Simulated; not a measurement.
## The perfect BN wire along [110], 8 atoms a period, H-terminated

Aim: is the BN wire along [110], 8 atoms a period, H-terminated a metal or a semiconductor?

Calculated with an electronic-structure code; DFT PBE, plane waves, PAW; relaxation of a wire's period; PAW set soft_1, in the first sound run; inputs show where later runs differ.

## Step 1: The starting structure

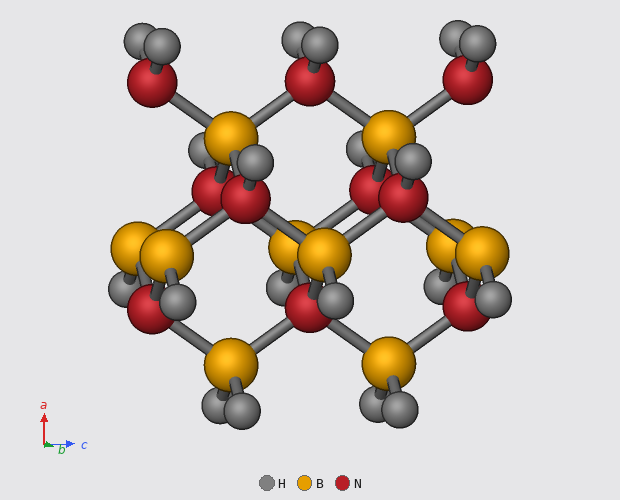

The starting structure, seen from the side, with the c axis across the page (hydrogen grey, boron orange, nitrogen red). 1×1×2 cells are drawn. Some periodic images of atoms are drawn too.

The cell holds 16 atoms: 8 H, 4 B and 4 N. Cell: a = 12.648 Å, b = 11.326 Å, c = 2.567 Å, α = 90.0°, β = 90.0°, γ = 90.0°. Vacuum lies along a and b. The structure's axis is c.

Structure file:

```cif
data_structure
_symmetry_space_group_name_H-M 'P 1'
_symmetry_Int_Tables_number 1
_cell_length_a 12.6480
_cell_length_b 11.3260
_cell_length_c 2.5668
_cell_angle_alpha 90.000
_cell_angle_beta 90.000
_cell_angle_gamma 90.000
_cell_volume 367.70
loop_
_atom_site_label
_atom_site_type_symbol
_atom_site_fract_x
_atom_site_fract_y
_atom_site_fract_z
_atom_site_occupancy
H1 H 0.41232 0.30019 0.00000 1
B2 B 0.46710 0.38670 0.00000 1
H3 H 0.26882 0.58653 0.50000 1
H4 H 0.26882 0.41351 0.50000 1
B5 B 0.32359 0.50002 0.50000 1
N6 N 0.53885 0.61333 0.50000 1
N7 N 0.53885 0.38670 0.50000 1
H8 H 0.58769 0.69047 0.50000 1
H9 H 0.58769 0.30957 0.50000 1
B10 B 0.61060 0.50002 0.50000 1
N11 N 0.39534 0.50002 0.00000 1
H12 H 0.41232 0.69984 0.00000 1
B13 B 0.46710 0.61333 0.00000 1
N14 N 0.68235 0.50002 0.00000 1
H15 H 0.73119 0.57715 0.00000 1
H16 H 0.73119 0.42288 0.00000 1
```

## Step 2: The relaxed wire

Band widths follow the bond lengths, so the wire is relaxed first. The atoms and the third cell vector are free; the box across stays fixed as vacuum. A Fermi-Dirac smearing is set since the result may be a metal. The pressure printed is a third of the stress's trace over the whole box, vacuum included; only the stress along the axis is relaxed.

input.yaml

```yaml
crystal:
  lattice:
    - [12.648, 0.0, 0.0]
    - [0.0, 11.326, 0.0]
    - [0.0, 0.0, 2.5667976157]
  atoms:
    - { symbol: H, position: [0.412318153, 0.300194243, 0.0] }
    - { symbol: B, position: [0.467095218, 0.386702799, 0.0] }
    - { symbol: H, position: [0.268817204, 0.586525746, 0.5] }
    - { symbol: H, position: [0.268817204, 0.413508636, 0.5] }
    - { symbol: B, position: [0.32359427, 0.500017191, 0.5] }
    - { symbol: "N", position: [0.538845693, 0.613331583, 0.5] }
    - { symbol: "N", position: [0.538845693, 0.386702799, 0.5] }
    - { symbol: H, position: [0.587688576, 0.690468378, 0.5] }
    - { symbol: H, position: [0.587688576, 0.309566003, 0.5] }
    - { symbol: B, position: [0.610596167, 0.500017191, 0.5] }
    - { symbol: "N", position: [0.395344744, 0.500017191, 0.0] }
    - { symbol: H, position: [0.412318153, 0.699840139, 0.0] }
    - { symbol: B, position: [0.467095218, 0.613331583, 0.0] }
    - { symbol: "N", position: [0.682346642, 0.500017191, 0.0] }
    - { symbol: H, position: [0.731189525, 0.577153986, 0.0] }
    - { symbol: H, position: [0.731189525, 0.422880396, 0.0] }
kpoints:
  mp_grid: { grid: [1, 1, 32] }
scf:
  occupations: { method: fermi_dirac, width: 0.05 }
hamiltonian:
  xc: pbe
  pseudopotentials: { kind: paw, paw: { folder: soft_1 } }
relax:
  cell: { fix: [a, b, alpha, beta, gamma] }
  max_steps: 45
  f_tol: 0.03
```

Run with:

```
$ dft run input.yaml --threads 4 --pin off --max-ram 16384MiB --backend cpu --events-out ev --progress --plain --runs-dir out
```

Numbers of over 12 decimals in the logs are rounded to 6 here.

Log:

```text
Engine: dft, x86_64-unknown-linux-gnu
Pseudopotentials: kind: paw
Pseudopotential: H, paw, valence charge 1, recommended cutoff 420 eV (normal), soft_1/H.paw
Pseudopotential: B, paw, valence charge 3, recommended cutoff 420 eV (normal), soft_1/B.paw
Pseudopotential: N, paw, valence charge 5, recommended cutoff 420 eV (normal), soft_1/N.paw
Functional definition: PBE
  parameter kappa = 0.804
  parameter beta = 0.066725
  exchange = pbe_x(kappa = kappa, mu = beta*pi^2/3)
  correlation = pbe_c(beta = beta)
Crystal: 16 atoms, lattice volume = 367.697 Å³
Basis set: ecut = 420 eV, 7223 PW (Γ), exchange–correlation on 180×160×36 points (8 copies of the dense FFT grid, shifted against one another)
Bands: 36, of which v1, the nominal top of the filled ones, is band 20 counted from 1 (19 counted from 0)
Symmetry: 4 space group operations
Space group: Pmm2 (ITA 25), of the structure as read, at distance tolerance 7.2e-5 Å
k-points: 17 of 32
Non-local potential: H, projectors of the file, l = 0: 2, l = 1: 1
Non-local potential: B, projectors of the file, l = 0: 2, l = 1: 2, l = 2: 1
Non-local potential: N, projectors of the file, l = 0: 2, l = 1: 2, l = 2: 1
PAW form: soft (Blöchl's): semilocal exchange-correlation on the pseudo side does not see the compensation charge
PAW one-centre angular grid: H, 110 points (default); XC on 64 Gauss nodes
PAW one-centre angular grid: B, 110 points (default); XC on 64 Gauss nodes
PAW one-centre angular grid: N, 110 points (default); XC on 64 Gauss nodes
Initial density: superposition of atomic densities (neutral atoms: chi_scale 0, normalization atom)
Initial wavefunctions: pseudopotential atomic-orbital guess
Functional: x = pbe(κ = 0.804, μ = 0.219515), c = pbe(β = 0.066725)
SCF iter   1: F=—  HF=-2303.697174 eV  |F-HF|=—  |Δ(HF+E_count)|=         —  Δρ=7.53e-2  dr2=2.85e1  ethr=3.10e-3  ⟨swp⟩=8.2  Hψ=3608  notcnv=0  defer=17
preconditioner: auto → Resta (q_TF=auto, 1.885 Å⁻¹)  ε∞=1.5  [insulator: Δε(μ)=7.923 eV  Ē_g=17.356 eV  σ=0.050 eV  W_gap=1.00  n_scr=40 (ndim 8)  ℏωp=12.2 eV  f_vac=0.607  D(μ)=0.00/eV (n_scr^D=0)  ε∞_Penn≈1.5  vacuum switching on, ρ_ref=2.2e-2 e/Å³]
SCF iter   2: F=—  HF=-2294.351149 eV  |F-HF|=—  |Δ(HF+E_count)|=    9.35e0  Δρ=3.52e-2  dr2=2.84e0  ethr=3.10e-3  ⟨swp⟩=4.6  Hψ=1600  notcnv=0  defer=178
SCF iter   3: F=—  HF=-2293.661885 eV  |F-HF|=—  |Δ(HF+E_count)|=   6.89e-1  Δρ=1.37e-2  dr2=4.96e-1  ethr=3.10e-3  ⟨swp⟩=2.0  Hψ=1065  notcnv=0  defer=178
SCF iter   4: F=—  HF=-2293.566312 eV  |F-HF|=—  |Δ(HF+E_count)|=   9.56e-2  Δρ=3.77e-3  dr2=5.77e-2  ethr=1.24e-3  ⟨swp⟩=4.3  Hψ=1223  notcnv=0  defer=174
SCF iter   5: F=—  HF=-2293.560587 eV  |F-HF|=—  |Δ(HF+E_count)|=   5.73e-3  Δρ=1.48e-3  dr2=1.52e-2  ethr=1.44e-4  ⟨swp⟩=3.1  Hψ=904  notcnv=0  defer=174
SCF iter   6: F=—  HF=-2293.557343 eV  |F-HF|=—  |Δ(HF+E_count)|=   3.24e-3  Δρ=4.27e-4  dr2=4.99e-4  ethr=3.79e-5  ⟨swp⟩=1.3  Hψ=795  notcnv=0  defer=174
SCF iter   7: F=—  HF=-2293.557548 eV  |F-HF|=—  |Δ(HF+E_count)|=   2.04e-4  Δρ=1.52e-4  dr2=7.44e-5  ethr=1.25e-6  ⟨swp⟩=2.1  Hψ=795  notcnv=0  defer=174
SCF iter   8: F=—  HF=-2293.557496 eV  |F-HF|=—  |Δ(HF+E_count)|=   5.17e-5  Δρ=4.59e-5  dr2=6.76e-6  ethr=1.86e-7  ⟨swp⟩=2.1  Hψ=739  notcnv=0  defer=174
SCF iter   9: F=—  HF=-2293.557500 eV  |F-HF|=—  |Δ(HF+E_count)|=   3.72e-6  Δρ=1.63e-5  dr2=5.98e-7  ethr=1.69e-8  ⟨swp⟩=2.1  Hψ=774  notcnv=0  defer=174
SCF iter  10: F=-2293.557500 eV  HF=-2293.557500 eV  |F-HF|=1.81e-8  |Δ(HF+E_count)|=   3.51e-7  Δρ=5.54e-6  dr2=7.11e-8  ethr=2.50e-10  ⟨swp⟩=5.0  Hψ=2009  notcnv=0
SCF 1 converged in 10 iterations: F = -2293.557500 eV  dr2 = 7.11e-8
  greatest PAW one-centre occupation: 0.797 electrons in one spin orbital (limit 2), on the N atom at site 13 (counted from 0), in its partial waves of l = 0
relax step   1: F+E_penalty+E_count = -2293.55750004 eV  Δ(F+E_penalty+E_count) = +0.000e0 eV  max|allowed force component| = 2.302e0 eV/Å  Δτ_max = 0.0000 Å  P = -0.035 GPa  Ω = 367.697 Å³  fix = [a, b, alpha, beta, gamma]  reactions: a -0.817, b -2.166 GPa  (10 SCF iters, dr2 threshold 1.00e-7 eV, accepted)
Crystal: 16 atoms, lattice volume = 371.046 Å³
Basis set: ecut = 420 eV, 7311 PW (Γ), exchange–correlation on 180×160×36 points (8 copies of the dense FFT grid, shifted against one another)
Initial density: handed on by an earlier stage of this run
Initial wavefunctions: those handed on with the density
iter 1 solved again at ethr=2.71e-4 eV; its pass at ethr=3.10e-3 eV (dr2=1.08e-1 eV) is discarded
SCF iter   1: F=—  HF=-2293.936658 eV  |F-HF|=—  |Δ(HF+E_count)|=         —  Δρ=6.68e-3  dr2=1.12e-1  ethr=2.71e-4  ⟨swp⟩=5.4  Hψ=3601  notcnv=0
preconditioner: auto → Resta (q_TF=auto, 1.882 Å⁻¹)  ε∞=1.8  [insulator: Δε(μ)=0.591 eV  Ē_g=13.761 eV  σ=0.050 eV  W_gap=0.99  n_scr=40 (ndim 8)  ℏωp=12.0 eV  f_vac=0.661  D(μ)=0.05/eV (n_scr^D=0)  ε∞_Penn≈1.8  vacuum switching on, ρ_ref=1.4e-2 e/Å³]
SCF iter   2: F=—  HF=-2293.910691 eV  |F-HF|=—  |Δ(HF+E_count)|=   2.60e-2  Δρ=2.77e-3  dr2=1.15e-2  ethr=2.71e-4  ⟨swp⟩=3.1  Hψ=1198  notcnv=0  defer=10
SCF iter   3: F=—  HF=-2293.909953 eV  |F-HF|=—  |Δ(HF+E_count)|=   7.38e-4  Δρ=1.12e-3  dr2=1.81e-3  ethr=2.87e-5  ⟨swp⟩=2.1  Hψ=962  notcnv=0  defer=16
SCF iter   4: F=—  HF=-2293.910071 eV  |F-HF|=—  |Δ(HF+E_count)|=   1.18e-4  Δρ=1.90e-4  dr2=1.31e-4  ethr=4.54e-6  ⟨swp⟩=2.4  Hψ=787  notcnv=0  defer=16
SCF iter   5: F=—  HF=-2293.910002 eV  |F-HF|=—  |Δ(HF+E_count)|=   6.95e-5  Δρ=5.86e-5  dr2=1.13e-5  ethr=3.27e-7  ⟨swp⟩=2.0  Hψ=681  notcnv=0  defer=16
SCF iter   6: F=-2293.910002 eV  HF=-2293.910003 eV  |F-HF|=6.39e-7  |Δ(HF+E_count)|=   1.02e-6  Δρ=2.05e-5  dr2=1.47e-6  ethr=4.00e-9  ⟨swp⟩=5.0  Hψ=1983  notcnv=0
SCF 2 converged in 6 iterations: F = -2293.910002 eV  dr2 = 1.47e-6
  greatest PAW one-centre occupation: 0.800 electrons in one spin orbital (limit 2), on the N atom at site 13 (counted from 0), in its partial waves of l = 0
relax step   2: F+E_penalty+E_count = -2293.91000240 eV  Δ(F+E_penalty+E_count) = -3.525e-1 eV  max|allowed force component| = 1.548e0 eV/Å  Δτ_max = 0.0669 Å  P = +0.056 GPa  Ω = 371.046 Å³  energy of the carried Pulay correction = -2.390e-3 eV  fix = [a, b, alpha, beta, gamma]  reactions: a -0.169, b -1.416 GPa  (6 SCF iters, dr2 threshold 1.60e-6 eV, accepted)
Crystal: 16 atoms, lattice volume = 376.268 Å³
Basis set: ecut = 420 eV, 7383 PW (Γ), exchange–correlation on 180×160×36 points (8 copies of the dense FFT grid, shifted against one another)
iter 1 solved again at ethr=4.84e-4 eV; its pass at ethr=3.10e-3 eV (dr2=1.94e-1 eV) is discarded
[...]
SCF iter   2: F=—  HF=-2294.058269 eV  |F-HF|=—  |Δ(HF+E_count)|=   5.42e-2  Δρ=2.76e-3  dr2=1.25e-2  ethr=4.84e-4  ⟨swp⟩=4.3  Hψ=1386  notcnv=0  defer=3
SCF iter   3: F=—  HF=-2294.057459 eV  |F-HF|=—  |Δ(HF+E_count)|=   8.10e-4  Δρ=1.16e-3  dr2=1.91e-3  ethr=3.13e-5  ⟨swp⟩=2.5  Hψ=994  notcnv=0  defer=25
SCF iter   4: F=—  HF=-2294.057687 eV  |F-HF|=—  |Δ(HF+E_count)|=   2.28e-4  Δρ=3.23e-4  dr2=2.41e-4  ethr=4.77e-6  ⟨swp⟩=2.1  Hψ=714  notcnv=0  defer=25
SCF iter   5: F=—  HF=-2294.057586 eV  |F-HF|=—  |Δ(HF+E_count)|=   1.01e-4  Δρ=6.73e-5  dr2=1.02e-5  ethr=6.03e-7  ⟨swp⟩=2.0  Hψ=750  notcnv=0  defer=25
SCF iter   6: F=-2294.057589 eV  HF=-2294.057589 eV  |F-HF|=3.31e-7  |Δ(HF+E_count)|=   3.48e-6  Δρ=1.97e-5  dr2=1.19e-6  ethr=4.00e-9  ⟨swp⟩=5.0  Hψ=1983  notcnv=0
SCF 3 converged in 6 iterations: F = -2294.057589 eV  dr2 = 1.19e-6
  greatest PAW one-centre occupation: 0.801 electrons in one spin orbital (limit 2), on the N atom at site 13 (counted from 0), in its partial waves of l = 0
relax step   3: F+E_penalty+E_count = -2294.05758900 eV  Δ(F+E_penalty+E_count) = -1.476e-1 eV  max|allowed force component| = 2.148e-1 eV/Å  Δτ_max = 0.0454 Å  P = +0.083 GPa  Ω = 376.268 Å³  energy of the carried Pulay correction = -6.073e-3 eV  fix = [a, b, alpha, beta, gamma]  reactions: a -0.278, b +0.558 GPa  (6 SCF iters, dr2 threshold 1.60e-6 eV, accepted)
[...]
relax step   4: F+E_penalty+E_count = -2294.06492241 eV  Δ(F+E_penalty+E_count) = -7.333e-3 eV  max|allowed force component| = 9.775e-2 eV/Å  Δτ_max = 0.0200 Å  P = -0.225 GPa  Ω = 375.997 Å³  energy of the carried Pulay correction = -5.883e-3 eV  fix = [a, b, alpha, beta, gamma]  reactions: a -0.582, b -0.084 GPa  (5 SCF iters, dr2 threshold 1.60e-6 eV, accepted)
[...]
relax step   5: F+E_penalty+E_count = -2294.06589205 eV  Δ(F+E_penalty+E_count) = -9.696e-4 eV  max|allowed force component| = 2.899e-2 eV/Å  Δτ_max = 0.0067 Å  P = -0.118 GPa  Ω = 376.208 Å³  energy of the carried Pulay correction = -6.031e-3 eV  fix = [a, b, alpha, beta, gamma]  reactions: a -0.394, b +0.085 GPa  (5 SCF iters, dr2 threshold 5.97e-7 eV, accepted)
Initial wavefunctions: pseudopotential atomic-orbital guess (no wavefunctions were taken with the density)
iter 1 solved again at ethr=6.01e-7 eV; its pass at ethr=3.10e-3 eV (dr2=2.40e-4 eV) is discarded
SCF iter   1: F=—  HF=-2294.068234 eV  |F-HF|=—  |Δ(HF+E_count)|=         —  Δρ=1.78e-4  dr2=5.69e-6  ethr=6.01e-7  ⟨swp⟩=6.3  Hψ=5782  notcnv=0  defer=3
preconditioner: auto → Resta (q_TF=auto, 1.878 Å⁻¹)  ε∞=1.7  [insulator: Δε(μ)=1.445 eV  Ē_g=14.138 eV  σ=0.050 eV  W_gap=1.00  n_scr=40 (ndim 8)  ℏωp=12.0 eV  f_vac=0.661  D(μ)=0.00/eV (n_scr^D=0)  ε∞_Penn≈1.7  vacuum switching on, ρ_ref=1.4e-2 e/Å³]
SCF iter   2: F=—  HF=-2294.072210 eV  |F-HF|=—  |Δ(HF+E_count)|=   3.98e-3  Δρ=8.98e-5  dr2=1.50e-6  ethr=1.42e-8  ⟨swp⟩=2.4  Hψ=1286  notcnv=0  defer=28
SCF iter   3: F=—  HF=-2294.074231 eV  |F-HF|=—  |Δ(HF+E_count)|=   2.02e-3  Δρ=1.52e-5  dr2=3.47e-7  ethr=3.74e-9  ⟨swp⟩=2.7  Hψ=1291  notcnv=0  defer=29
SCF iter   4: F=—  HF=-2294.074302 eV  |F-HF|=—  |Δ(HF+E_count)|=   7.16e-5  Δρ=1.81e-6  dr2=1.79e-8  ethr=8.69e-10  ⟨swp⟩=2.6  Hψ=1080  notcnv=0  defer=33
SCF iter   5: F=—  HF=-2294.074303 eV  |F-HF|=—  |Δ(HF+E_count)|=   6.23e-7  Δρ=8.23e-7  dr2=2.64e-9  ethr=4.47e-11  ⟨swp⟩=2.2  Hψ=805  notcnv=0  defer=33
SCF iter   6: F=—  HF=-2294.074303 eV  |F-HF|=—  |Δ(HF+E_count)|=   7.32e-8  Δρ=3.16e-7  dr2=1.32e-9  ethr=6.60e-12  ⟨swp⟩=2.0  Hψ=875  notcnv=0  defer=33
SCF iter   7: F=-2294.074303 eV  HF=-2294.074303 eV  |F-HF|=1.14e-9  |Δ(HF+E_count)|=   5.42e-9  Δρ=8.46e-8  dr2=7.12e-11  ethr=1.00e-12  ⟨swp⟩=3.4  Hψ=2121  notcnv=0
SCF 6 converged in 7 iterations: F = -2294.074303 eV  dr2 = 7.12e-11
relax step   6: F+E_penalty+E_count = -2294.07430305 eV  Δ(F+E_penalty+E_count) = -8.411e-3 eV  max|allowed force component| = 2.961e-2 eV/Å  Δτ_max = 0.0000 Å  P = -0.084 GPa  Ω = 376.208 Å³  fix = [a, b, alpha, beta, gamma]  reactions: a -0.371, b +0.091 GPa  stress off target by 2.95e-2 GPa on what of the cell is left free  SCF on the basis re-selected at this cell (its energy is not comparable with the rows above)  (7 SCF iters)
basis re-selected at this cell: Δ(F+E_penalty+E_count) = -8.411e-3 eV, ΔP = +0.034 GPa vs the last step (what re-selecting the basis moved, of the pressure what is left beyond the Pulay correction that the steps carried, after the strain that the cell walked since its last selection, with what the two solves' SCF thresholds leave and, on support functions, any second-order correction that the steps lacked; it is no m [...]
SCF converged after 7 iterations
Free energy (F): -2294.074303 eV
Harris-Foulkes:  -2294.074303 eV  (|F-HF|=1.14e-9)
Internal energy: -2294.074303 eV  (E = F + TS)
E sigma→0 (E₀):  -2294.074303 eV
Entropy (-TS):   -0.000000 eV (-0.000 meV/atom)
Fermi energy:    -1.385075 eV
--- Per-component energies (eV) ---
  E_band       = -398.749085
  E_kinetic    = 832.867070
  E_local      = -9553.256175  (includes V_loc(G=0)·N_el)
  E_nonlocal   = 175.724414
  E_hartree    = 4396.592115
  E_xc         = -440.204062
  E_vxc        = -547.319210  (∫ρ·V_xc dr)
  E_paw        = -831.673914  (= ΣΔE_a)
  E_vpaw       = -99.945254  (= ΣTr[D̂ρ^β])
  E_aug_tail   = -0.004844  (compensation charges beyond the density's cutoff)
  E_ewald      = 3125.881092
  E_smearing   = -0.000000  (= −TS)
  E_closure    = 0.000000  (closes the sum)
  Σ components = -2294.074303   (vs F -2294.074303, Δ=0.00e0)
--- Forces (eV/Å), atoms counted from 1 ---
  atom   1  H      0.00102043    -0.01729986    -0.00000000
  atom   2  B     -0.01141629     0.02585608     0.00000000
  atom   3  H      0.00010127     0.00390408    -0.00000000
  atom   4  H      0.00010127    -0.00390408    -0.00000000
  atom   5  B      0.00683730    -0.00000000    -0.00000000
  atom   6  N      0.01137437     0.02960799    -0.00000000
  atom   7  N      0.01137437    -0.02960799    -0.00000000
  atom   8  H     -0.00305728    -0.00926881     0.00000000
  atom   9  H     -0.00305728     0.00926881     0.00000000
  atom  10  B      0.00172316    -0.00000000    -0.00000000
  atom  11  N      0.00604805    -0.00000000    -0.00000000
  atom  12  H      0.00102043     0.01729986    -0.00000000
  atom  13  B     -0.01141629    -0.02585608     0.00000000
  atom  14  N     -0.01403058     0.00000000     0.00000000
  atom  15  H      0.00168955    -0.00365727    -0.00000000
  atom  16  H      0.00168955     0.00365727    -0.00000000
  max |Σ_I F_I| component: 2.04e-6 eV/Å
--- Stress (GPa, compression-positive) ---
       -0.371046       0.000000       0.000000
        0.000000       0.090819      -0.000000
        0.000000      -0.000000       0.029517
  P = ⅓ Tr σ = -0.0836 GPa (-0.836 kbar)
--- Relaxed structure (5 steps of the walk, 5 accepted, 1 SCFs on fresh bases) ---
  F+E_penalty+E_count = -2294.07430305 eV   max|allowed force component| = 2.961e-2 eV/Å   (the final SCF, on the basis selected at the relaxed cell)
  cell:  # Å, volume = 376.2078 Å³
    - [12.648, 0, 0]
    - [0, 11.326, 0]
    - [0, 0, 2.626210]
  atoms:
    - { symbol: H, position: [0.416883, 0.295620, 0] }
    - { symbol: B, position: [0.463120, 0.388568, 0] }
    - { symbol: H, position: [0.268714, 0.589773, 0.5] }
    - { symbol: H, position: [0.268714, 0.410261, 0.5] }
    - { symbol: B, position: [0.321178, 0.500017, 0.5] }
    - { symbol: N, position: [0.540547, 0.608783, 0.5] }
    - { symbol: N, position: [0.540547, 0.391251, 0.5] }
    - { symbol: H, position: [0.581191, 0.687160, 0.5] }
    - { symbol: H, position: [0.581191, 0.312874, 0.5] }
    - { symbol: B, position: [0.610212, 0.500017, 0.5] }
    - { symbol: N, position: [0.396470, 0.500017, 0.0] }
    - { symbol: H, position: [0.416883, 0.704415, 0] }
    - { symbol: B, position: [0.463120, 0.611466, 0] }
    - { symbol: N, position: [0.685572, 0.500017, 0] }
    - { symbol: H, position: [0.734724, 0.572256, 0] }
    - { symbol: H, position: [0.734724, 0.427779, 0] }
```

The job ended after 20 s (4 threads of Intel Xeon Platinum 8488C (Sapphire Rapids), shared host; peak memory 0.8 GiB).

Step by step:

```
step  energy less that of the first step (eV)  largest force component (eV/Å)  pressure (GPa)  volume (Å³)
   1                                   0.0000                          2.3016           -0.04       367.70
   2                                  -0.3525                          1.5482            0.06       371.05
   3                                  -0.5001                          0.2148            0.08       376.27
   4                                  -0.5074                          0.0978           -0.22       376.00
   5                                  -0.5084                          0.0290           -0.12       376.21
  6*                                  -0.5168                          0.0296           -0.08       376.21
```

Relaxation steps marked * repeat the geometry before them on a plane-wave basis chosen anew for their cell, so energy and pressure can jump there.

Forces are held to the 4 operations that the run works with; a distortion that breaks them can't arise in this run.

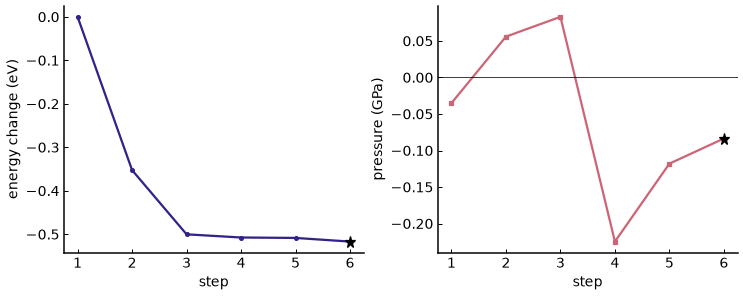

Energy and pressure along the relaxation. Stars mark steps on a basis chosen anew.

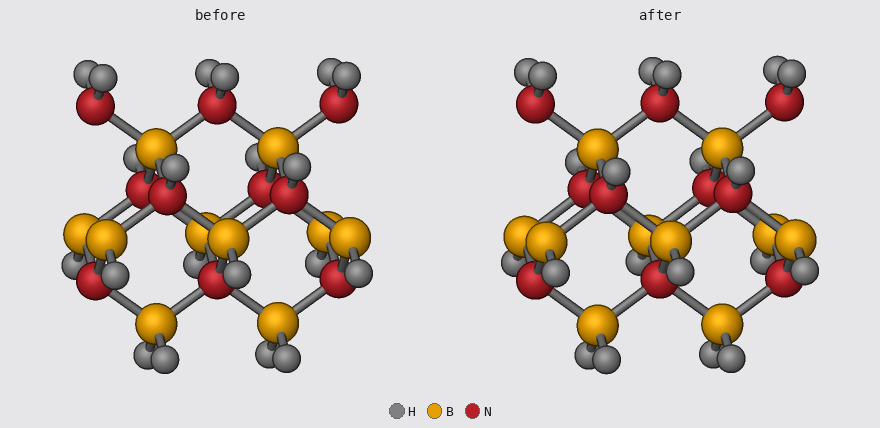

The structure before and after the relaxation, drawn at the same scale.

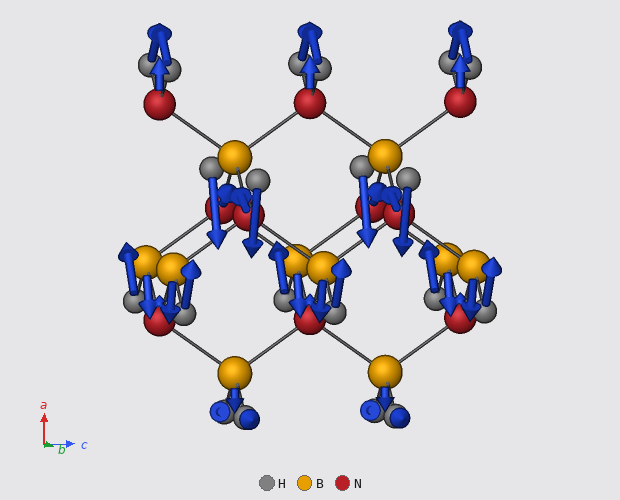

Displacements in the relaxation, exaggerated, measured against the changing cell; the longest in the cell stands for 0.09 Å. 1×1×2 cells are drawn. Some periodic images of atoms are drawn too.

```
cell as run  before  after  change
      c (Å)   2.567  2.626  +2.3 %
```

The atoms that moved most (Å, along periodic axes as changes of fractional coordinates times the final cell, across vacuum about the mean position):

```
atom      dx      dy     dz  length
  H9  -0.082   0.037  0.000   0.090
  H8  -0.082  -0.037  0.000   0.090
  H1   0.058  -0.052  0.000   0.078
 H12   0.058   0.052  0.000   0.078
 H15   0.045  -0.055  0.000   0.071
 H16   0.045   0.055  0.000   0.071
  N6   0.022  -0.052  0.000   0.056
  N7   0.022   0.052  0.000   0.056
```

The relaxed structure:

```xyz
16
Lattice="12.6480 0.0000 0.0000 0.0000 11.3260 0.0000 0.0000 0.0000 2.6262" Properties=species:S:1:pos:R:3
H     5.2727    3.3482    0.0000
B     5.8575    4.4009    0.0000
H     3.3987    6.6798    1.3131
H     3.3987    4.6466    1.3131
B     4.0623    5.6632    1.3131
N     6.8368    6.8951    1.3131
N     6.8368    4.4313    1.3131
H     7.3509    7.7828    1.3131
H     7.3509    3.5436    1.3131
B     7.7180    5.6632    1.3131
N     5.0146    5.6632    0.0000
H     5.2727    7.9782    0.0000
B     5.8575    6.9255    0.0000
N     8.6711    5.6632    0.0000
H     9.2928    6.4814    0.0000
H     9.2928    4.8450    0.0000
```

This step gave:

```yaml
cell_length_along_the_wire: 2.626 Å
```

The cell's length comes to 2.626 Å with spin left out.

[end of part 1 of 2]

[Logs are printed without paths, hosts, clocks, repeated set-up lines and the standing remarks that a program may print on its own settings, such as how far it seeks lower states.]

[Hosts, paths, dates, database ids (printed as entryN), source tags and the programs' standing remarks are cut or masked in the printed files.]
